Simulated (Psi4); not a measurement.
# r2SCAN/def2-TZVPD (density fitting with def2-universal-jkfit, sweep point 3) run of [NO2]− (nitrite)

What is the vertical ionisation energy of [NO2]− (nitrite) at r2SCAN/def2-TZVPD (density fitting with def2-universal-jkfit, sweep point 3)? The job is set up through a Python script.

The calculation is run with Psi4 1.11.

4 further runs of the same task are left out: 4 that didn't finish.

## (1) The structure to begin with

The species is [NO2]− (3 atoms), meant as a singlet with charge -1. SMILES: `O=N[O-]`. The shape is that of a GFN2-xTB optimisation.

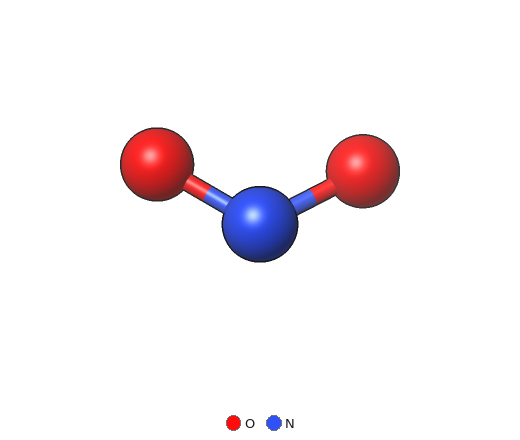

Viewed from a chosen angle; oxygen red, nitrogen blue.

## (2) A single-point energy at r2SCAN/def2-TZVPD (density fitting with def2-universal-jkfit, sweep point 3)

Contents of no2.py:

```python
import psi4

psi4.set_memory(1600000000)
psi4.set_num_threads(1)
psi4.core.set_output_file('output.dat', False)

m = psi4.geometry("""
-1 1
O      0.332300     1.015250     0.295330
N      0.330220    -0.248730     0.154080
O     -0.662520    -0.766520    -0.449410
symmetry c1
""")

options = {'basis': 'def2-TZVPD', 'reference': 'rks', 'puream': True, 'scf_type': 'df', 'dft_radial_points': 99, 'dft_spherical_points': 590, 'df_basis_scf': 'def2-universal-jkfit'}
psi4.set_options(options)

result, w = psi4.energy("r2scan", molecule=m, return_wfn=True)
print('E =', round(result, 9))
```

Launch:

```
python no2.py
```

output.dat:

```text
[...]
  Running in c1 symmetry.
[...]
  Nuclear repulsion =   62.188361105263098
[...]
  Multiplicity = 1
[...]
  Nalpha       = 12
  Nbeta        = 12
[...]
    Number of basis functions: 117
[...]
   @DF-RKS iter   1:  -204.94271670129854   -3.38587e-01   6.18856e-03 ADIIS/DIIS
[...]
   @DF-RKS iter   9:  -205.14809450280043   -1.31574e-07   6.30701e-07 DIIS
[...]
    Orbital Energies [Eh]
    ---------------------
    Doubly Occupied:
       1A    -18.723891     2A    -18.723866     3A    -14.058210
       4A     -0.870038     5A     -0.709413     6A     -0.338290
       7A     -0.205277     8A     -0.189366     9A     -0.178000
      10A     -0.032830    11A     -0.001197    12A      0.040580
[...]
  @DF-RKS Final Energy:  -205.14809450280043
   => Energetics <=
    Nuclear Repulsion Energy =             62.1883611052630982
    One-Electron Energy =                -411.0850334891163129
    Two-Electron Energy =                 167.8290641007883721
    DFT Exchange-Correlation Energy =     -24.0804862197355689
    Empirical Dispersion Energy =           0.0000000000000000
    VV10 Nonlocal Energy =                  0.0000000000000000
    Total Energy =                       -205.1480945028004328
[...]
 Multipole Moments:
 ------------------------------------------------------------------------------------
     Multipole            Electronic (a.u.)      Nuclear  (a.u.)        Total (a.u.)
 ------------------------------------------------------------------------------------
 L = 1.  Multiply by 2.5417464519 to convert [e a0] to [Debye]
 Dipole X            :          0.1286023           -0.0026976            0.1259048
 Dipole Y            :         -0.0880792            0.0018540           -0.0862251
 Dipole Z            :         -0.0000000           -0.0000000           -0.0000000
 Magnitude           :                                                    0.1526001
[...]
```

Standard output:

```text
E = -205.148094503
```

Run time: 14 s. Hardware: 1 thread of Intel Xeon Platinum 8488C (Sapphire Rapids), shared host; peak memory 0.88 GiB.

## (3) Doublet neutral NO2 at the same level

Contents of no2.py:

```python
import psi4

psi4.set_memory('1600 MB')
psi4.set_num_threads(1)
psi4.set_output_file('run.log', False)

m = psi4.geometry("""
0 2
O      0.332300     1.015250     0.295330
N      0.330220    -0.248730     0.154080
O     -0.662520    -0.766520    -0.449410
symmetry c1
""")

options = {'basis': 'def2-TZVPD', 'reference': 'uks', 'puream': True, 'scf_type': 'df', 'dft_radial_points': 99, 'dft_spherical_points': 590, 'df_basis_scf': 'def2-universal-jkfit', 'maxiter': 150}
psi4.set_options(options)

e_tot = psi4.energy('r2scan', molecule=m)
print('E =', round(e_tot, 9))
```

Launch:

```
python no2.py
```

run.log:

```text
[...]
  Running in c1 symmetry.
[...]
  Nuclear repulsion =   62.188361105263098
[...]
  Multiplicity = 2
[...]
  Nalpha       = 12
  Nbeta        = 11
[...]
    Number of basis functions: 117
[...]
   @DF-UKS iter   1:  -204.96777662099066   -3.63647e-01   4.37691e-03 ADIIS/DIIS
[...]
   @DF-UKS iter   9:  -205.05309882878376   -3.09090e-08   5.66223e-07 DIIS
[...]
   @S^2 Observed:                7.561329035E-01
[...]
    Orbital Energies [Eh]
    ---------------------
    Alpha Occupied:
       1A    -19.073989     2A    -19.073981     3A    -14.411830
       4A     -1.205547     5A     -1.048054     6A     -0.670204
       7A     -0.533004     8A     -0.515408     9A     -0.507447
      10A     -0.346822    11A     -0.331616    12A     -0.312299
    Alpha Virtual:
      13A     -0.164323    14A      0.056983    15A      0.068006
      16A      0.078746    17A      0.081465    18A      0.114650
      19A      0.127339    20A      0.130493    21A      0.148197
      22A      0.181342    23A      0.232070    24A      0.263735
      25A      0.289473    26A      0.304873    27A      0.385358
[...]
  @DF-UKS Final Energy:  -205.05309882878376
   => Energetics <=
    Nuclear Repulsion Energy =             62.1883611052630982
    One-Electron Energy =                -403.5535860055713329
    Two-Electron Energy =                 160.0566792309718380
    DFT Exchange-Correlation Energy =     -23.7445531594473529
    Empirical Dispersion Energy =           0.0000000000000000
    VV10 Nonlocal Energy =                  0.0000000000000000
    Total Energy =                       -205.0530988287837602
[...]
 Multipole Moments:
 ------------------------------------------------------------------------------------
     Multipole            Electronic (a.u.)      Nuclear  (a.u.)        Total (a.u.)
 ------------------------------------------------------------------------------------
 L = 1.  Multiply by 2.5417464519 to convert [e a0] to [Debye]
 Dipole X            :          0.1418418           -0.0026976            0.1391442
 Dipole Y            :         -0.0973427            0.0018540           -0.0954886
 Dipole Z            :         -0.0000000           -0.0000000           -0.0000000
 Magnitude           :                                                    0.1687578
[...]
```

The script printed:

```text
E = -205.053098829
```

It took 22 s on 1 thread of Intel Xeon Platinum 8488C (Sapphire Rapids), shared host; peak memory 0.88 GiB.

## (4) Summary of results

At r2SCAN/def2-TZVPD (density fitting with def2-universal-jkfit, sweep point 3):

```
                                                             quantity          value
                                         singlet [NO2]−: total energy  -205.14809 Eh
                                          singlet [NO2]−: HOMO energy        1.10 eV
                                          singlet [NO2]−: LUMO energy        4.28 eV
singlet [NO2]−: HOMO–LUMO gap (to an unbound level, set by the basis)        3.18 eV
                                    doublet neutral NO2: total energy  -205.05310 Eh
                                   doublet neutral NO2: dipole moment         0.43 D
              doublet neutral NO2: HOMO energy (highest over α and β)       -8.08 eV
               doublet neutral NO2: LUMO energy (lowest over α and β)       -6.42 eV
                                            doublet neutral NO2: ⟨S²⟩          0.756
                  vertical detachment energy (to the doublet neutral)       2.585 eV
```

In words: The vertical ionisation energy comes to 2.58 eV (249 kJ/mol). The negative HOMO energy of the first species, -1.10 eV, lies 3.69 eV below that difference. The HOMO (singlet [NO2]−) lies at positive energy, 1.10 eV, as semi-local functionals often give for anions; only total energies tell whether the electron is bound.
